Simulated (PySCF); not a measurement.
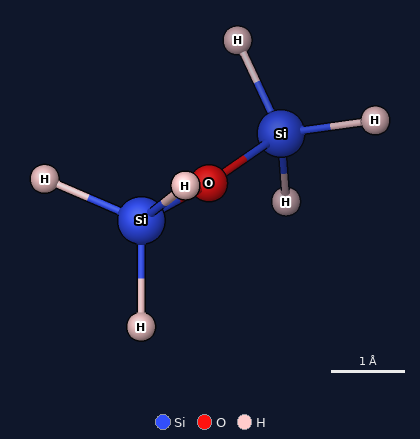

The input geometry (ball-and-stick view, seen at a tilt). Bond lengths as drawn: H–Si 1.46 Å and O–Si 1.62 Å.

NMR shielding calculation, with input and output: Si$_{2}$H$_{6}$O

System: Si$_{2}$H$_{6}$O (disiloxane), SMILES [SiH3]O[SiH3].
Method: GIAO PBE0/pcSseg-1 NMR shielding, non-relativistic, IEF-PCM chloroform (PySCF 2.14.0).

The geometry comes from this level: GFN2-xTB.

The input:
```
{"job": {"kind": "nmr", "xc": "PBE0", "basis": "pcSseg-1", "pop": false, "solvent": "chloroform"}, "charge": 0, "multiplicity": 1}
Si    -1.443535    -0.054067     0.685703
O     -0.035534    -0.104283    -0.106603
Si     1.452616    -0.267927    -0.716081
H     -1.941250    -1.426086     0.766780
H     -1.175253     0.502380     2.010618
H     -2.317169     0.806184    -0.108852
H      1.441790    -1.481245    -1.530980
H      1.694626     0.933368    -1.511859
H      2.377956    -0.377677     0.410556
```

The first line tells a small driver script what to run in PySCF; the rest is the geometry in Å.

Machine: 1 CPU thread, shared host.

Run as:
```bash
OMP_NUM_THREADS=1 python <driver script> task.json out
```

What the program printed:
```
coarse grid: 8056 points
cycle   1  E = -657.3859458796  dE =  1.002e-01  |g| = 7.457e-01  |ddm| = 2.629e+00
cycle   2  E = -657.2025131934  dE =  1.834e-01  |g| = 1.230e+00  |ddm| = 1.491e+00
cycle   3  E = -657.4803837324  dE = -2.779e-01  |g| = 5.370e-02  |ddm| = 1.071e+00
cycle   4  E = -657.4809440389  dE = -5.603e-04  |g| = 1.305e-02  |ddm| = 6.064e-02
cycle   5  E = -657.4809675460  dE = -2.351e-05  |g| = 8.055e-04  |ddm| = 1.394e-02
cycle   6  E = -657.4809677396  dE = -1.936e-07  |g| = 1.175e-04  |ddm| = 1.560e-03
final grid: 67296 points
cycle   7  E = -657.5076407266  dE = -3.791e-06  |g| = 6.394e-03  |ddm| = 8.366e-03
cycle   8  E = -657.5076310407  dE =  9.686e-06  |g| = 9.837e-03  |ddm| = 9.859e-03
cycle   9  E = -657.5076471836  dE = -1.614e-05  |g| = 2.408e-04  |ddm| = 6.242e-03
cycle  10  E = -657.5076471929  dE = -9.329e-09  |g| = 2.568e-05  |ddm| = 2.124e-04
cycle  11  E = -657.5076471930  dE = -9.106e-11  |g| = 4.805e-06  |ddm| = 3.512e-05
```

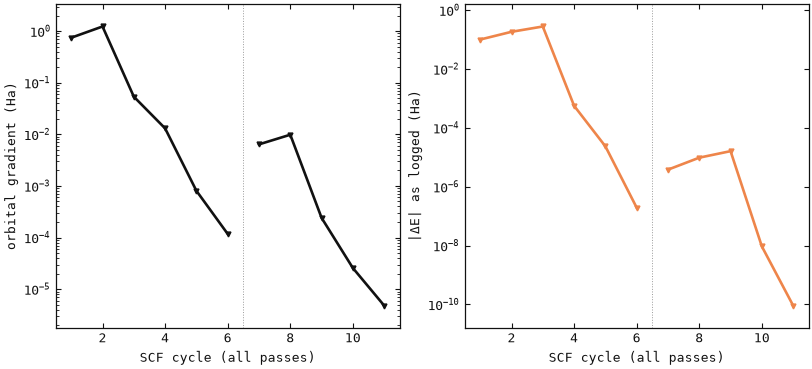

Convergence of the self-consistent field: orbital gradient and size of the energy change against the SCF cycle. The dotted line marks the change from a coarse to the final integration grid. The first 6 cycles use a coarse grid, the final grid takes over at cycle 7, and the field converges after 11 cycles in all.

```
converged SCF energy = -657.5076471930

GIAO shielding tensors (ppm)
atom      isotropic    diamagn.    paramagn.     s11        s22        s33       span
  0 Si     392.548     879.373    -486.825    357.084    358.530    462.031    104.948
  1 O      346.310     396.736     -50.426    245.954    394.401    398.575    152.622
  2 Si     392.483     879.377    -486.893    357.039    358.558    461.853    104.813
  3 H       26.608      29.181      -2.572     23.337     25.116     31.372      8.036
  4 H       26.603      29.372      -2.769     23.359     25.120     31.330      7.970
  5 H       26.616      29.259      -2.643     23.290     25.115     31.443      8.154
  6 H       26.603      29.138      -2.535     23.328     25.111     31.371      8.043
  7 H       26.615      29.291      -2.676     23.287     25.115     31.442      8.155
  8 H       26.601      29.321      -2.720     23.358     25.122     31.323      7.965
```

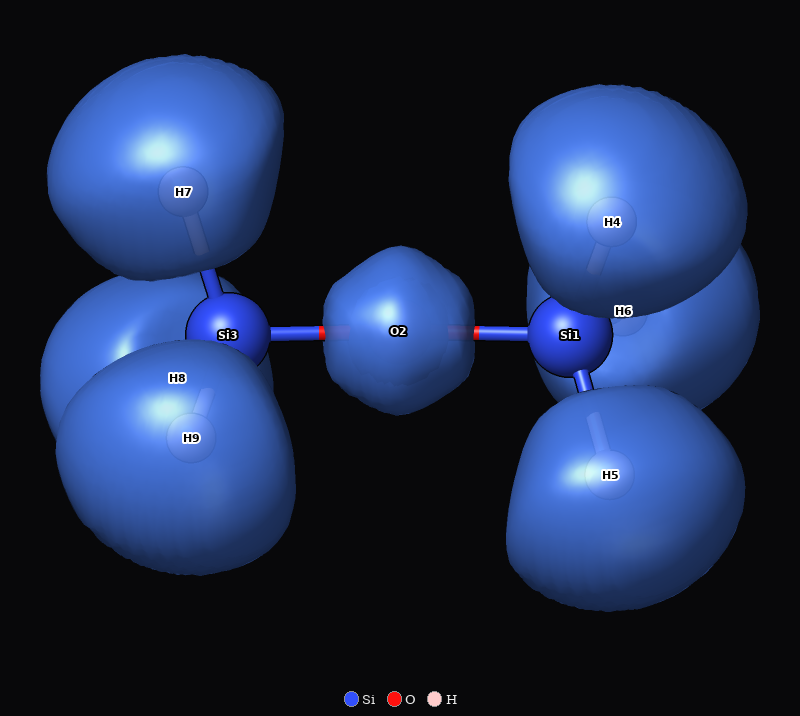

Isosurface of the electron localisation function at 0.8 (blue), seen from the side. Core shells and regions of very low density are left out. Along the contacts the grid gives the following. Si–H (1.46 Å): the ELF climbs to about 1 towards the hydrogen, as it does in any bond to H.

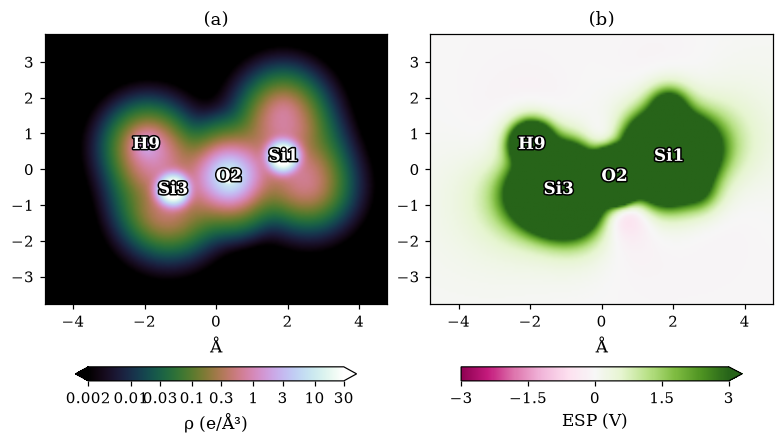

(a) total electron density; (b) electrostatic potential on the plane of atoms O2, Si3 and H9. Si–O (1.62 Å): ρ is about 1.1 e/Å³ halfway. Si–H (1.46 Å): ρ at the midpoint is about 0.83 e/Å³.

Key numbers:

- outcome: converged
- total energy: −657.507647 hartree
- HOMO: −8.46 eV
- LUMO: 0.21 eV
- dipole moment: 0.18 D
- isotropic shielding, Si: 392.5 to 392.5 ppm
- isotropic shielding, O: 346.3 ppm
- isotropic shielding, H: 26.6 ppm
- wall time: 6.8 s
- peak memory: 0.44 GiB

Hardware used: one thread of Intel Xeon at 2.6 GHz. The machine was shared with other jobs.
